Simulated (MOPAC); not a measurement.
**AlH2O2 (SMILES [OH][Al][OH]): MNDOD**

What is the adiabatic ionisation energy of AlH2O2 at MNDOD? 

The calculation is run with MOPAC 23.2.5.

14 further runs of the same task are left out: 14 set aside as unsound or not needed.

### Step 1. Starting point

AlH2O2 has 5 atoms, charge 0, and is taken as a doublet. As SMILES, `[OH][Al][OH]`. All atoms were displaced at random from a relaxed shape. The run starts from this shape.

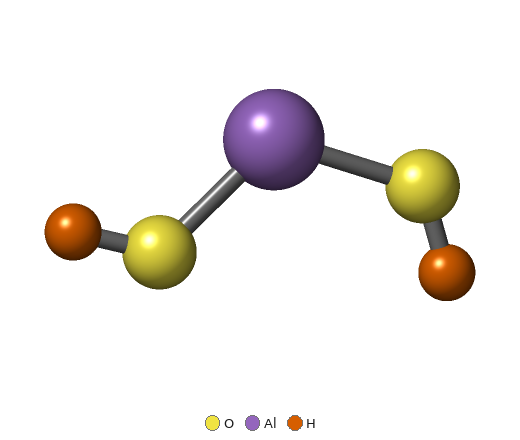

The structure, seen from a chosen angle (oxygen yellow, aluminium purple, hydrogen orange).

### Step 2. A geometry optimisation at MNDOD

Contents of mol.mop:

```
MNDOD CHARGE=0 CYCLES=300 DISP DOUBLET GNORM=0.01 PRECISE GRADIENTS THREADS=1 AUX(PRECISION=6)
AlH2O2 optimise

O -1.572569 1 -0.321574 1 -0.235783 1
Al 0.016706 1 -0.823785 1 0.066314 1
O 1.242234 1 0.353354 1 0.181764 1
H -1.829603 1 0.590330 1 -0.355032 1
H 2.163564 1 0.132871 1 0.329069 1
```

The run is started by

```console
$ mopac mol.mop
```

mol.out:

```text
MOPAC v23.2.5
MNDOD CALCULATION RESULTS
[...]
 *  GNORM      - EXIT WHEN GRADIENT NORM DROPS BELOW 0.010
[...]
           Empirical Formula: H2 O2 Al  =     5 atoms
      MOLECULAR POINT GROUP   :   Cs
[...]
 CYCLE:     1 TIME:   0.004 TIME LEFT:  2.00D  GRAD.:    96.998 HEAT: -108.8647
[...]
 CYCLE:    27 TIME:   0.004 TIME LEFT:  2.00D  GRAD.:     0.007 HEAT: -113.9450
[...]
     SCF FIELD WAS ACHIEVED
[...]
                              SUM =       -113.94498 KCAL/MOL = FINAL HEAT OF FORMATION
          TOTAL ENERGY            =       -723.08126 EV
          ELECTRONIC ENERGY       =      -1359.79217 EV
          CORE-CORE REPULSION     =        636.71091 EV
          COSMO AREA              =         92.87 SQUARE ANGSTROMS
          COSMO VOLUME            =         77.46 CUBIC ANGSTROMS
          GRADIENT NORM           =          0.00724          =       0.00324 PER ATOM
          IONIZATION POTENTIAL    =          8.190799 EV
          ALPHA SOMO LUMO (EV)    =         -8.191  0.927
          BETA  SOMO LUMO (EV)    =        -12.327  0.184
          NO. OF ALPHA ELECTRONS  =          9
          NO. OF BETA  ELECTRONS  =          8
          MOLECULAR WEIGHT        =         60.9961         POINT GROUP:  Cs
[...]
                             CARTESIAN COORDINATES
   1    O       -1.647438959    -0.323075661    -0.248306074
   2   Al        0.007931524    -0.807032949     0.063051678
   3    O        1.354392096     0.331143474     0.197232270
   4    H       -2.040916598     0.522611784    -0.379107056
   5    H        2.271712474     0.208388988     0.358288939
           Empirical Formula: H2 O2 Al  =     5 atoms
      MOLECULAR POINT GROUP   :   Cs
[...]
              NET ATOMIC CHARGES AND DIPOLE CONTRIBUTIONS
  ATOM NO.   TYPE          CHARGE      No. of ELECS.   s-Pop       p-Pop       d-Pop
    1          O          -0.439984        6.4400     1.73460     4.70538
    2         Al           0.460271        2.5397     0.93246     1.28919     0.31808
    3          O          -0.457292        6.4573     1.73540     4.72189
    4          H           0.218360        0.7816     0.78164
    5          H           0.218644        0.7814     0.78136
 DIPOLE           X         Y         Z       TOTAL
 POINT-CHG.     0.769    -1.062     0.210     1.328
 HYBRID         0.253     0.966    -0.033     0.999
 SUM            1.023    -0.096     0.176     1.042
[...]
                    (S**2)  =    0.750787
[...]
 * JOB ENDED NORMALLY *
[...]
```

It took 0.12 s on 1 thread of Arm Neoverse N1, shared host.

The path in brief:

```
step  energy from the first frame kept (eV)  largest force (eV/Å)
   0                                 0.0000                2.7440
   2                                -0.1158                1.7310
   4                                -0.1708                0.8833
   6                                -0.1991                0.3435
   8                                -0.2076                0.1426
  10                                -0.2127                0.1982
  12                                -0.2166                0.1397
  14                                -0.2194                0.0939
  16                                -0.2202                0.0132
  18                                -0.2203                0.0068
  20                                -0.2203                0.0024
  22                                -0.2203                0.0014
  24                                -0.2203                0.0010
  26                                -0.2203                0.0002
```

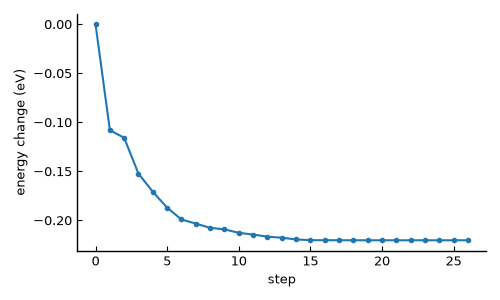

Energy along the run.

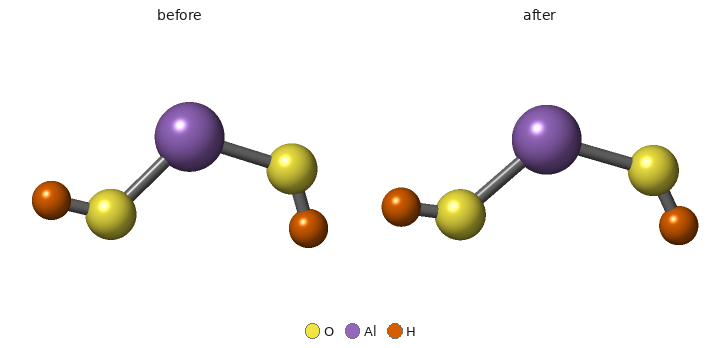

Before and after, at one scale.

After the run. Bond lengths: O1–Al2 1.753 Å, Al2–O3 1.768 Å, O1–H4 0.942 Å, O3–H5 0.939 Å. Angles: O1–Al2–O3 123.7°, Al2–O1–H4 131.9°, Al2–O3–H5 132.3°.

### Step 3. The singlet cation: a geometry optimisation at MNDOD

Contents of calc.mop:

```
disp cycles=300 gnorm=0.05 charge=1 mndod aux(precision=9) threads=1
AlH2O2 optimise

O     -1.647439 +1    -0.323076 +1    -0.248306 +1
Al     0.007932 +1    -0.807033 +1     0.063052 +1
O      1.354392 +1     0.331143 +1     0.197232 +1
H     -2.040917 +1     0.522612 +1    -0.379107 +1
H      2.271712 +1     0.208389 +1     0.358289 +1
```

The run is started by

```console
$ mopac calc.mop
```

calc.out:

```text
MOPAC v23.2.5
MNDOD CALCULATION RESULTS
[...]
 *  GNORM      - EXIT WHEN GRADIENT NORM DROPS BELOW 0.050
[...]
           Empirical Formula: H2 O2 Al  =     5 atoms
      MOLECULAR POINT GROUP   :   Cs
[...]
 CYCLE:     1 TIME:   0.004 TIME LEFT:  2.00D  GRAD.:   104.900 HEAT:  70.13778
[...]
 CYCLE:    54 TIME:   0.004 TIME LEFT:  2.00D  GRAD.:     0.044 HEAT:  46.35973
[...]
     SCF FIELD WAS ACHIEVED
[...]
                              SUM =         46.35973 KCAL/MOL = FINAL HEAT OF FORMATION
          TOTAL ENERGY            =       -716.12992 EV
          ELECTRONIC ENERGY       =      -1353.35844 EV
          CORE-CORE REPULSION     =        637.22852 EV
          COSMO AREA              =         90.70 SQUARE ANGSTROMS
          COSMO VOLUME            =         74.52 CUBIC ANGSTROMS
          GRADIENT NORM           =          0.04390          =       0.01963 PER ATOM
          IONIZATION POTENTIAL    =         19.275152 EV
          HOMO LUMO ENERGIES (EV) =        -19.275 -5.700
          NO. OF FILLED LEVELS    =          8
          MOLECULAR WEIGHT        =         60.9961         POINT GROUP:  C2h
[...]
                             CARTESIAN COORDINATES
   1    O       -1.675525377    -0.418734852    -0.213589462
   2   Al       -0.059241585    -0.225047741     0.007064819
   3    O        1.557814779    -0.033241463     0.225172411
   4    H       -2.576174794    -0.457282474    -0.490283701
   5    H        2.455945998     0.010017082     0.509503226
           Empirical Formula: H2 O2 Al  =     5 atoms
      MOLECULAR POINT GROUP   :   C2h
[...]
              NET ATOMIC CHARGES AND DIPOLE CONTRIBUTIONS
  ATOM NO.   TYPE          CHARGE      No. of ELECS.   s-Pop       p-Pop       d-Pop
    1          O          -0.418234        6.4182     1.66363     4.75460
    2         Al           1.147906        1.8521     0.41534     1.09357     0.34319
    3          O          -0.418053        6.4181     1.66389     4.75416
    4          H           0.344251        0.6557     0.65575
    5          H           0.344130        0.6559     0.65587
 DIPOLE           X         Y         Z       TOTAL
 POINT-CHG.    -0.005     0.011     0.016     0.020
 HYBRID        -0.002     0.002     0.002     0.003
 SUM           -0.007     0.012     0.018     0.023
[...]
 * JOB ENDED NORMALLY *
[...]
```

Run time: 0.14 s. Hardware: 1 thread of Arm Neoverse N1, shared host.

The path in brief:

| step | energy from the first frame kept (eV) | largest force (eV/Å) |
| --- | --- | --- |
| 0 | 0.0000 | 3.1276 |
| 3 | -0.4497 | 1.1137 |
| 6 | -0.6772 | 0.9563 |
| 9 | -0.8899 | 0.7608 |
| 12 | -0.9306 | 1.5599 |
| 15 | -0.9922 | 0.6767 |
| 18 | -1.0134 | 0.1117 |
| 21 | -1.0263 | 0.1227 |
| 24 | -1.0298 | 0.1148 |
| 27 | -1.0306 | 0.0202 |
| 30 | -1.0307 | 0.0125 |
| 33 | -1.0307 | 0.0019 |
| 36 | -1.0307 | 0.0244 |
| 39 | -1.0308 | 0.0442 |
| 42 | -1.0309 | 0.0093 |
| 45 | -1.0310 | 0.0258 |
| 48 | -1.0311 | 0.0072 |
| 51 | -1.0311 | 0.0088 |
| 53 | -1.0311 | 0.0012 |

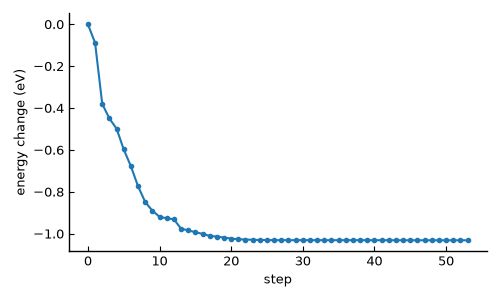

Energy along the run.

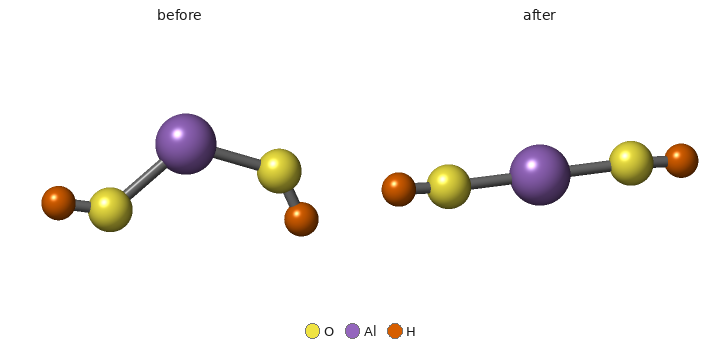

Before and after, at one scale.

After the run. Bond lengths: O1–Al2 1.643 Å, Al2–O3 1.643 Å, O1–H4 0.943 Å, O3–H5 0.943 Å. Angles: O1–Al2–O3 179.9°, Al2–O1–H4 169.7°, Al2–O3–H5 169.3°.

### Step 4. What came out

At MNDOD:

| quantity | value |
| --- | --- |
| run 1, MNDOD: total energy at the end | -26.57275 Eh |
| run 1, MNDOD: dipole moment | 1.04 D |
| run 1, MNDOD: HOMO energy (over α and β) | -8.19 eV |
| run 1, MNDOD: LUMO energy (over α and β) | 0.18 eV |
| run 1, MNDOD: heat of formation | -113.9 kcal/mol |
| run 1, MNDOD: ⟨S²⟩ | 0.751 |
| singlet cation: total energy at the end | -26.31729 Eh |
| singlet cation: HOMO energy | -19.27 eV |
| singlet cation: LUMO energy | -5.70 eV |
| singlet cation: HOMO–LUMO gap | 13.57 eV |
| singlet cation: heat of formation | 46.4 kcal/mol |
| adiabatic ionisation energy (to the singlet cation, no zero-point term) | 6.951 eV |

**Reading.** The adiabatic ionisation energy (to the singlet cation, no zero-point term) is 6.95 eV (160 kcal/mol). The optimisation (run 1, MNDOD) took 26 steps and changed the energy by -0.220 eV. The optimisation (singlet cation) took 53 steps and changed the energy by -1.031 eV.
